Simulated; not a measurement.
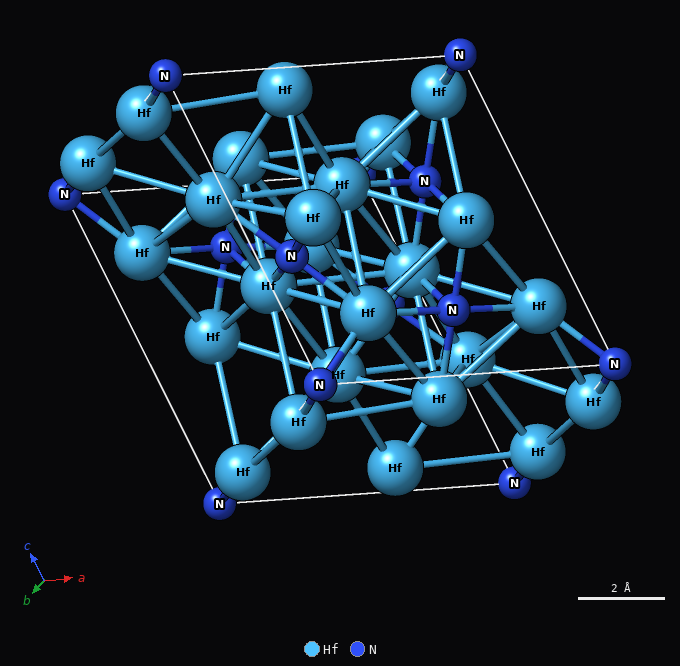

Figure 1. The input geometry (ball-and-stick view of the cell of the calculation, seen at an oblique angle). An atom can appear more than once, as a periodic image. Near neighbours in the periodic cell (some may lie outside the picture): Hf has 12 Hf at 3.07 to 3.46 Å and 3 N at 2.22 to 2.26 Å; Hf has 12 Hf at 3.11 to 3.46 Å and 2 N at 2.21 to 2.26 Å; Hf has 12 Hf at 3.15 to 3.44 Å and 1 N at 2.26 Å; N has 6 Hf at 2.21 to 2.26 Å.

Hf$_{8}$N$_{3}$: geometry relaxation (part 1 of 3)

Hf$_{8}$N$_{3}$ (C2, 22 atoms in the cell), computed with DFT PBE, scalar-relativistic, plane waves, PAW, no spin polarisation.

The structure was built on a prototype by a generator; it need not be a known phase. It belongs to a series of runs on one base structure; here: 2 of 8 N atoms taken out at random, relaxed further on a centred mesh.

What the program printed
```
Engine: dft, x86_64-unknown-linux-gnu
Pseudopotentials: kind: paw
Pseudopotential: Hf, paw, valence charge 26, recommended cutoff 420 eV (normal), Hf.paw
Pseudopotential: N, paw, valence charge 5, recommended cutoff 420 eV (normal), N.paw
Functional definition: PBE
  parameter kappa = 0.804
  parameter beta = 0.06672455060314922
  exchange = pbe_x(kappa = kappa, mu = beta*pi^2/3)
  correlation = pbe_c(beta = beta)
Crystal: 22 atoms, lattice volume = 374.354 Å³
Basis set: ecut = 420 eV, 7333 PW (Γ), exchange–correlation on 108×108×120 points (8 copies of the dense FFT grid, shifted against one another)
Bands: 268, of which v1, the nominal top of the filled ones, is band 223 counted from 1 (222 counted from 0)
Symmetry: 1 space group operations
k-points: 14 of 27 (time reversal used)
Non-local potential: Hf, projectors of the file, l = 0: 3, l = 1: 2, l = 2: 2, l = 3: 3
Non-local potential: N, projectors of the file, l = 0: 2, l = 1: 2, l = 2: 1
PAW form: soft (Blöchl's): semilocal exchange-correlation on the pseudo side does not see the compensation charge
PAW one-centre angular grid: Hf, 590 points (default); XC on 64 Gauss nodes
PAW one-centre angular grid: N, 110 points (default); XC on 64 Gauss nodes
Initial density: superposition of atomic densities (neutral atoms: chi_scale 0, normalization atom), corrected by the library's trained network
Initial wavefunctions: pseudopotential atomic-orbital guess
Functional: x = pbe(κ = 0.804, μ = 0.2195149727645171), c = pbe(β = 0.06672455060314922)
SCF iter   1: F=—  HF=-253867.557175 eV  |F-HF|=—  |Δ(HF+E_count)|=         —  Δρ=1.14e-2  dr2=6.78e-1  ethr=1.77e-3  ⟨swp⟩=4.7  Hψ=10656  notcnv=0  defer=239
preconditioner: auto → Kerker (q_TF=auto, 2.809 Å⁻¹)  [metal: Δε(μ)=0.005 eV  Ē_g=17.567 eV  σ=0.100 eV  W_gap=0.03  n_scr=136 (ndim 8)  ℏωp=39.0 eV  f_vac=0.000  D(μ)=12.35/eV (n_scr^D=88)]
SCF iter   2: F=—  HF=-253867.445094 eV  |F-HF|=—  |Δ(HF+E_count)|=   1.12e-1  Δρ=4.34e-3  dr2=8.97e-2  ethr=1.52e-4  ⟨swp⟩=2.0  Hψ=6262  notcnv=0  defer=254
SCF iter   3: F=—  HF=-253867.436796 eV  |F-HF|=—  |Δ(HF+E_count)|=   8.30e-3  Δρ=2.25e-3  dr2=2.48e-2  ethr=2.01e-5  ⟨swp⟩=2.0  Hψ=3740  notcnv=0  defer=254
SCF iter   4: F=—  HF=-253867.434407 eV  |F-HF|=—  |Δ(HF+E_count)|=   2.39e-3  Δρ=4.98e-4  dr2=1.39e-3  ethr=5.57e-6  ⟨swp⟩=2.0  Hψ=5411  notcnv=0  defer=254
SCF iter   5: F=—  HF=-253867.433417 eV  |F-HF|=—  |Δ(HF+E_count)|=   9.90e-4  Δρ=2.92e-4  dr2=3.83e-4  ethr=3.13e-7  ⟨swp⟩=2.0  Hψ=6324  notcnv=0  defer=254
SCF iter   6: F=—  HF=-253867.433409 eV  |F-HF|=—  |Δ(HF+E_count)|=   7.52e-6  Δρ=7.37e-5  dr2=3.06e-5  ethr=8.60e-8  ⟨swp⟩=2.1  Hψ=5218  notcnv=0  defer=254
SCF iter   7: F=—  HF=-253867.433179 eV  |F-HF|=—  |Δ(HF+E_count)|=   2.30e-4  Δρ=3.94e-5  dr2=8.02e-6  ethr=6.87e-9  ⟨swp⟩=2.4  Hψ=6531  notcnv=0  defer=307
SCF iter   8: F=—  HF=-253867.433175 eV  |F-HF|=—  |Δ(HF+E_count)|=   3.82e-6  Δρ=1.45e-5  dr2=1.19e-6  ethr=1.80e-9  ⟨swp⟩=2.0  Hψ=6381  notcnv=0  defer=307
SCF iter   9: F=—  HF=-253867.433175 eV  |F-HF|=—  |Δ(HF+E_count)|=   4.49e-7  Δρ=7.45e-6  dr2=2.48e-7  ethr=2.66e-10  ⟨swp⟩=2.1  Hψ=6424  notcnv=0  defer=307
SCF iter  10: F=-253867.433175 eV  HF=-253867.433175 eV  |F-HF|=1.93e-8  |Δ(HF+E_count)|=   3.64e-8  Δρ=3.09e-6  dr2=4.40e-8  ethr=2.24e-11  ⟨swp⟩=10.7  Hψ=18210  notcnv=0
SCF 1 converged in 10 iterations: F = -253867.433175 eV  dr2 = 4.40e-8
  greatest PAW one-centre occupation: 0.998 electrons in one spin orbital (limit 2), on the Hf atom at site 10 (counted from 0), in its partial waves of l = 0
relax step   1: F+E_penalty+E_count = -253867.43317499 eV  Δ(F+E_penalty+E_count) = +0.000e0 eV  max|allowed force component| = 1.873e-1 eV/Å  Δτ_max = 0.0000 Å  P = +0.119 GPa  Ω = 374.354 Å³  (10 SCF iters, dr2 threshold 1.00e-7 eV, accepted)
Crystal: 22 atoms, lattice volume = 373.100 Å³
Basis set: ecut = 420 eV, 7309 PW (Γ), exchange–correlation on 108×108×120 points (8 copies of the dense FFT grid, shifted against one another)
Initial density: handed on by an earlier stage of this run
Initial wavefunctions: those handed on with the density
iter 1 solved again at ethr=1.50e-4 eV; its pass at ethr=3.10e-3 eV (dr2=6.69e-1 eV) is discarded
SCF iter   1: F=—  HF=-253867.492090 eV  |F-HF|=—  |Δ(HF+E_count)|=         —  Δρ=8.85e-3  dr2=6.74e-1  ethr=1.50e-4  ⟨swp⟩=2.7  Hψ=13447  notcnv=0
preconditioner: auto → Kerker (q_TF=auto, 2.811 Å⁻¹)  [metal: Δε(μ)=0.015 eV  Ē_g=17.552 eV  σ=0.100 eV  W_gap=0.09  n_scr=136 (ndim 8)  ℏωp=39.1 eV  f_vac=0.000  D(μ)=11.77/eV (n_scr^D=86)]
SCF iter   2: F=—  HF=-253867.421390 eV  |F-HF|=—  |Δ(HF+E_count)|=   7.07e-2  Δρ=4.96e-3  dr2=2.49e-1  ethr=1.50e-4  ⟨swp⟩=1.1  Hψ=3756  notcnv=0
SCF iter   3: F=—  HF=-253867.382173 eV  |F-HF|=—  |Δ(HF+E_count)|=   3.92e-2  Δρ=1.22e-3  dr2=1.67e-2  ethr=5.58e-5  ⟨swp⟩=2.0  Hψ=6104  notcnv=0
SCF iter   4: F=—  HF=-253867.375636 eV  |F-HF|=—  |Δ(HF+E_count)|=   6.54e-3  Δρ=8.00e-4  dr2=5.28e-3  ethr=3.75e-6  ⟨swp⟩=2.0  Hψ=6726  notcnv=0
SCF iter   5: F=—  HF=-253867.374250 eV  |F-HF|=—  |Δ(HF+E_count)|=   1.39e-3  Δρ=3.01e-4  dr2=6.38e-4  ethr=1.18e-6  ⟨swp⟩=2.0  Hψ=5659  notcnv=0
SCF iter   6: F=—  HF=-253867.373914 eV  |F-HF|=—  |Δ(HF+E_count)|=   3.36e-4  Δρ=1.07e-4  dr2=7.57e-5  ethr=1.43e-7  ⟨swp⟩=2.0  Hψ=5972  notcnv=0
SCF iter   7: F=—  HF=-253867.373907 eV  |F-HF|=—  |Δ(HF+E_count)|=   6.91e-6  Δρ=4.44e-5  dr2=1.04e-5  ethr=1.70e-8  ⟨swp⟩=2.0  Hψ=6881  notcnv=0
SCF iter   8: F=—  HF=-253867.373907 eV  |F-HF|=—  |Δ(HF+E_count)|=   2.92e-7  Δρ=2.95e-5  dr2=4.44e-6  ethr=4.92e-10  ⟨swp⟩=10.7  Hψ=21966  notcnv=0
SCF iter   9: F=-253867.373902 eV  HF=-253867.373903 eV  |F-HF|=1.41e-7  |Δ(HF+E_count)|=   4.77e-6  Δρ=8.54e-6  dr2=3.65e-7  ethr=4.92e-10  ⟨swp⟩=6.9  Hψ=17040  notcnv=0
SCF 2 converged in 9 iterations: F = -253867.373902 eV  dr2 = 3.65e-7
relax step   2: F+E_penalty+E_count = -253867.37390248 eV  Δ(F+E_penalty+E_count) = +5.927e-2 eV  max|allowed force component| = 4.708e-1 eV/Å  Δτ_max = 0.0956 Å  P = +0.437 GPa  Ω = 373.100 Å³  energy of the carried Pulay correction = +1.609e-3 eV  (9 SCF iters, dr2 threshold 2.19e-6 eV, rejected (line search))
Crystal: 22 atoms, lattice volume = 374.064 Å³
Basis set: ecut = 420 eV, 7323 PW (Γ), exchange–correlation on 108×108×120 points (8 copies of the dense FFT grid, shifted against one another)
iter 1 solved again at ethr=1.04e-4 eV; its pass at ethr=3.10e-3 eV (dr2=4.65e-1 eV) is discarded
SCF iter   1: F=—  HF=-253867.562753 eV  |F-HF|=—  |Δ(HF+E_count)|=         —  Δρ=6.39e-3  dr2=4.56e-1  ethr=1.04e-4  ⟨swp⟩=3.8  Hψ=12526  notcnv=0
preconditioner: auto → Kerker (q_TF=auto, 2.809 Å⁻¹)  [metal: Δε(μ)=0.029 eV  Ē_g=17.561 eV  σ=0.100 eV  W_gap=0.16  n_scr=136 (ndim 8)  ℏωp=39.1 eV  f_vac=0.000  D(μ)=12.30/eV (n_scr^D=88)]
SCF iter   2: F=—  HF=-253867.515221 eV  |F-HF|=—  |Δ(HF+E_count)|=   4.75e-2  Δρ=3.69e-3  dr2=1.78e-1  ethr=1.02e-4  ⟨swp⟩=1.0  Hψ=3752  notcnv=0
SCF iter   3: F=—  HF=-253867.485967 eV  |F-HF|=—  |Δ(HF+E_count)|=   2.93e-2  Δρ=9.50e-4  dr2=1.03e-2  ethr=3.98e-5  ⟨swp⟩=2.0  Hψ=4728  notcnv=0
SCF iter   4: F=—  HF=-253867.481335 eV  |F-HF|=—  |Δ(HF+E_count)|=   4.63e-3  Δρ=6.38e-4  dr2=3.68e-3  ethr=2.31e-6  ⟨swp⟩=2.0  Hψ=6880  notcnv=0
SCF iter   5: F=—  HF=-253867.480405 eV  |F-HF|=—  |Δ(HF+E_count)|=   9.30e-4  Δρ=2.42e-4  dr2=4.26e-4  ethr=8.25e-7  ⟨swp⟩=2.0  Hψ=5901  notcnv=0
SCF iter   6: F=—  HF=-253867.480305 eV  |F-HF|=—  |Δ(HF+E_count)|=   1.00e-4  Δρ=8.73e-5  dr2=4.88e-5  ethr=9.55e-8  ⟨swp⟩=2.0  Hψ=5982  notcnv=0
SCF iter   7: F=—  HF=-253867.480304 eV  |F-HF|=—  |Δ(HF+E_count)|=   7.14e-7  Δρ=4.19e-5  dr2=8.80e-6  ethr=1.09e-8  ⟨swp⟩=2.0  Hψ=6880  notcnv=0
SCF iter   8: F=—  HF=-253867.480079 eV  |F-HF|=—  |Δ(HF+E_count)|=   2.25e-4  Δρ=2.73e-5  dr2=3.73e-6  ethr=1.97e-9  ⟨swp⟩=2.9  Hψ=7011  notcnv=0
SCF iter   9: F=—  HF=-253867.480076 eV  |F-HF|=—  |Δ(HF+E_count)|=   3.03e-6  Δρ=8.18e-6  dr2=3.97e-7  ethr=8.37e-10  ⟨swp⟩=2.0  Hψ=6880  notcnv=0
SCF iter  10: F=—  HF=-253867.480076 eV  |F-HF|=—  |Δ(HF+E_count)|=   3.14e-8  Δρ=3.22e-6  dr2=5.34e-8  ethr=8.91e-11  ⟨swp⟩=2.1  Hψ=6885  notcnv=0
SCF iter  11: F=—  HF=-253867.480076 eV  |F-HF|=—  |Δ(HF+E_count)|=   3.00e-9  Δρ=2.11e-6  dr2=1.91e-8  ethr=1.20e-11  ⟨swp⟩=2.4  Hψ=6981  notcnv=0
SCF iter  12: F=-253867.480076 eV  HF=-253867.480076 eV  |F-HF|=1.11e-9  |Δ(HF+E_count)|=   2.49e-8  Δρ=6.20e-7  dr2=2.02e-9  ethr=1.78e-12  ⟨swp⟩=10.0  Hψ=19115  notcnv=0
SCF 3 converged in 12 iterations: F = -253867.480076 eV  dr2 = 2.02e-9
relax step   3: F+E_penalty+E_count = -253867.48007625 eV  Δ(F+E_penalty+E_count) = -4.690e-2 eV  max|allowed force component| = 8.784e-2 eV/Å  Δτ_max = 0.0478 Å  P = +0.063 GPa  Ω = 374.064 Å³  energy of the carried Pulay correction = +3.709e-4 eV  (12 SCF iters, accepted)
Crystal: 22 atoms, lattice volume = 374.093 Å³
Basis set: ecut = 420 eV, 7341 PW (Γ), exchange–correlation on 108×108×120 points (8 copies of the dense FFT grid, shifted against one another)
iter 1 solved again at ethr=4.34e-6 eV; its pass at ethr=3.10e-3 eV (dr2=1.94e-2 eV) is discarded
SCF iter   1: F=—  HF=-253867.495287 eV  |F-HF|=—  |Δ(HF+E_count)|=         —  Δρ=3.10e-3  dr2=1.98e-2  ethr=4.34e-6  ⟨swp⟩=3.4  Hψ=16114  notcnv=0
preconditioner: auto → Kerker (q_TF=auto, 2.809 Å⁻¹)  [metal: Δε(μ)=0.034 eV  Ē_g=17.555 eV  σ=0.100 eV  W_gap=0.19  n_scr=136 (ndim 8)  ℏωp=39.1 eV  f_vac=0.000  D(μ)=12.56/eV (n_scr^D=88)]
SCF iter   2: F=—  HF=-253867.492552 eV  |F-HF|=—  |Δ(HF+E_count)|=   2.74e-3  Δρ=1.67e-3  dr2=6.58e-3  ethr=4.34e-6  ⟨swp⟩=1.0  Hψ=3752  notcnv=0
SCF iter   3: F=—  HF=-253867.491710 eV  |F-HF|=—  |Δ(HF+E_count)|=   8.42e-4  Δρ=3.04e-4  dr2=5.07e-4  ethr=1.48e-6  ⟨swp⟩=2.2  Hψ=6267  notcnv=0
SCF iter   4: F=—  HF=-253867.491619 eV  |F-HF|=—  |Δ(HF+E_count)|=   9.15e-5  Δρ=1.74e-4  dr2=1.21e-4  ethr=1.14e-7  ⟨swp⟩=2.0  Hψ=6852  notcnv=0
SCF iter   5: F=—  HF=-253867.491339 eV  |F-HF|=—  |Δ(HF+E_count)|=   2.80e-4  Δρ=7.34e-5  dr2=2.03e-5  ethr=2.72e-8  ⟨swp⟩=2.0  Hψ=6685  notcnv=0
SCF iter   6: F=—  HF=-253867.491335 eV  |F-HF|=—  |Δ(HF+E_count)|=   4.13e-6  Δρ=2.34e-5  dr2=2.60e-6  ethr=4.54e-9  ⟨swp⟩=2.0  Hψ=6044  notcnv=0
SCF iter   7: F=-253867.491334 eV  HF=-253867.491334 eV  |F-HF|=1.79e-7  |Δ(HF+E_count)|=   4.36e-7  Δρ=6.45e-6  dr2=2.10e-7  ethr=1.08e-10  ⟨swp⟩=9.8  Hψ=19584  notcnv=0
SCF 4 converged in 7 iterations: F = -253867.491334 eV  dr2 = 2.10e-7
  greatest PAW one-centre occupation: 0.998 electrons in one spin orbital (limit 2), on the Hf atom at site 14 (counted from 0), in its partial waves of l = 0
relax step   4: F+E_penalty+E_count = -253867.49133410 eV  Δ(F+E_penalty+E_count) = -1.126e-2 eV  max|allowed force component| = 4.790e-2 eV/Å  Δτ_max = 0.0287 Å  P = -0.055 GPa  Ω = 374.093 Å³  energy of the carried Pulay correction = +3.338e-4 eV  (7 SCF iters, dr2 threshold 4.82e-7 eV, accepted)
Crystal: 22 atoms, lattice volume = 373.897 Å³
Basis set: ecut = 420 eV, 7329 PW (Γ), exchange–correlation on 108×108×120 points (8 copies of the dense FFT grid, shifted against one another)
iter 1 solved again at ethr=3.31e-7 eV; its pass at ethr=3.10e-3 eV (dr2=1.48e-3 eV) is discarded
SCF iter   1: F=—  HF=-253867.492941 eV  |F-HF|=—  |Δ(HF+E_count)|=         —  Δρ=5.38e-4  dr2=1.47e-3  ethr=3.31e-7  ⟨swp⟩=2.0  Hψ=11286  notcnv=0
preconditioner: auto → Kerker (q_TF=auto, 2.810 Å⁻¹)  [metal: Δε(μ)=0.032 eV  Ē_g=17.555 eV  σ=0.100 eV  W_gap=0.18  n_scr=136 (ndim 8)  ℏωp=39.1 eV  f_vac=0.000  D(μ)=12.62/eV (n_scr^D=92)]
SCF iter   2: F=—  HF=-253867.492774 eV  |F-HF|=—  |Δ(HF+E_count)|=   1.67e-4  Δρ=2.86e-4  dr2=4.86e-4  ethr=3.30e-7  ⟨swp⟩=1.0  Hψ=3752  notcnv=0
SCF iter   3: F=—  HF=-253867.492689 eV  |F-HF|=—  |Δ(HF+E_count)|=   8.46e-5  Δρ=6.23e-5  dr2=4.19e-5  ethr=1.09e-7  ⟨swp⟩=2.0  Hψ=5780  notcnv=0
SCF iter   4: F=—  HF=-253867.492475 eV  |F-HF|=—  |Δ(HF+E_count)|=   2.14e-4  Δρ=3.78e-5  dr2=7.93e-6  ethr=9.40e-9  ⟨swp⟩=2.0  Hψ=6852  notcnv=0
SCF iter   5: F=—  HF=-253867.492472 eV  |F-HF|=—  |Δ(HF+E_count)|=   2.51e-6  Δρ=1.67e-5  dr2=1.35e-6  ethr=1.78e-9  ⟨swp⟩=2.0  Hψ=6421  notcnv=0
SCF iter   6: F=—  HF=-253867.492472 eV  |F-HF|=—  |Δ(HF+E_count)|=   5.19e-7  Δρ=5.68e-6  dr2=1.71e-7  ethr=3.03e-10  ⟨swp⟩=2.0  Hψ=5984  notcnv=0
SCF iter   7: F=-253867.492472 eV  HF=-253867.492472 eV  |F-HF|=1.62e-8  |Δ(HF+E_count)|=   6.69e-9  Δρ=1.98e-6  dr2=1.87e-8  ethr=3.22e-11  ⟨swp⟩=10.6  Hψ=18912  notcnv=0
SCF 5 converged in 7 iterations: F = -253867.492472 eV  dr2 = 1.87e-8
relax step   5: F+E_penalty+E_count = -253867.49247176 eV  Δ(F+E_penalty+E_count) = -1.138e-3 eV  max|allowed force component| = 5.927e-3 eV/Å  Δτ_max = 0.0049 Å  P = -0.008 GPa  Ω = 373.897 Å³  energy of the carried Pulay correction = +5.860e-4 eV  (7 SCF iters, dr2 threshold 1.43e-7 eV, accepted)
Initial wavefunctions: pseudopotential atomic-orbital guess (no wavefunctions were taken with the density)
iter 1 solved again at ethr=2.76e-8 eV; its pass at ethr=3.10e-3 eV (dr2=1.23e-4 eV) is discarded
SCF iter   1: F=—  HF=-253867.492985 eV  |F-HF|=—  |Δ(HF+E_count)|=         —  Δρ=4.18e-5  dr2=6.17e-7  ethr=2.76e-8  ⟨swp⟩=4.8  Hψ=25401  notcnv=0
preconditioner: auto → Kerker (q_TF=auto, 2.810 Å⁻¹)  [metal: Δε(μ)=0.031 eV  Ē_g=17.556 eV  σ=0.100 eV  W_gap=0.17  n_scr=136 (ndim 8)  ℏωp=39.1 eV  f_vac=0.000  D(μ)=12.63/eV (n_scr^D=92)]
SCF iter   2: F=—  HF=-253867.492783 eV  |F-HF|=—  |Δ(HF+E_count)|=   2.01e-4  Δρ=2.26e-5  dr2=1.87e-7  ethr=1.38e-10  ⟨swp⟩=3.4  Hψ=7935  notcnv=0
SCF iter   3: F=-253867.492784 eV  HF=-253867.492784 eV  |F-HF|=7.65e-9  |Δ(HF+E_count)|=   1.08e-6  Δρ=1.18e-6  dr2=4.15e-9  ethr=1.78e-12  ⟨swp⟩=8.4  Hψ=21074  notcnv=0
SCF 6 converged in 3 iterations: F = -253867.492784 eV  dr2 = 4.15e-9
relax step   6: F+E_penalty+E_count = -253867.49278430 eV  Δ(F+E_penalty+E_count) = -3.125e-4 eV  max|allowed force component| = 6.039e-3 eV/Å  Δτ_max = 0.0000 Å  P = -0.010 GPa  Ω = 373.897 Å³  stress off target by 3.80e-2 GPa  SCF on the basis re-selected at this cell (its energy is not comparable with the rows above)  (3 SCF iters)
```

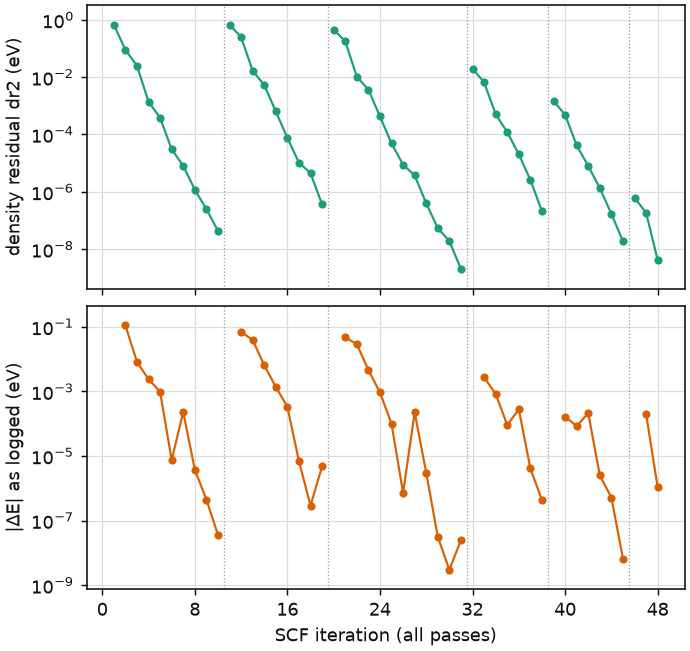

Figure 2. Convergence of the self-consistent field: density residual dr2 and size of the energy change against the SCF iteration. The dotted lines part the SCF passes of the relaxation: geometry steps, rejected trials and re-solves on a re-selected basis. The 6 passes take 3 to 12 iterations each, 48 in all.

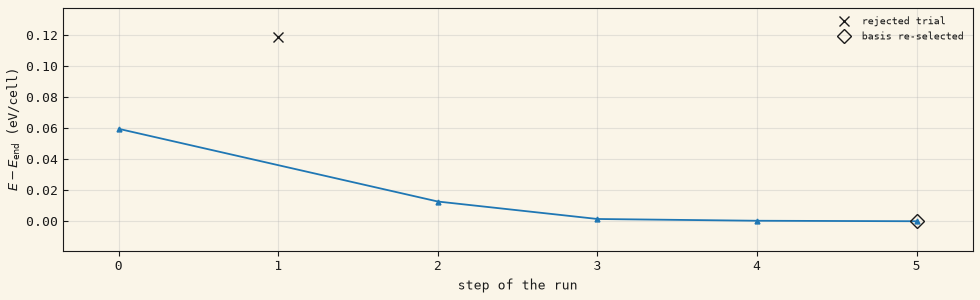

Figure 3. Progress of the relaxation, step by step (the first geometry is step 0 here and step 1 in the log).

Cost: the PBE cell relaxation behind this (22 atoms in its input) needed 2 min on 4 threads of AMD EPYC 9R45 (Zen 5), with a peak memory of 2.7 GiB. Launch command: `dft run input.yaml --threads 4 --pin off --max-ram 9216MiB --backend cpu --events-out ev --progress --plain --runs-dir out`. The host was shared with other jobs. The program was a development build.
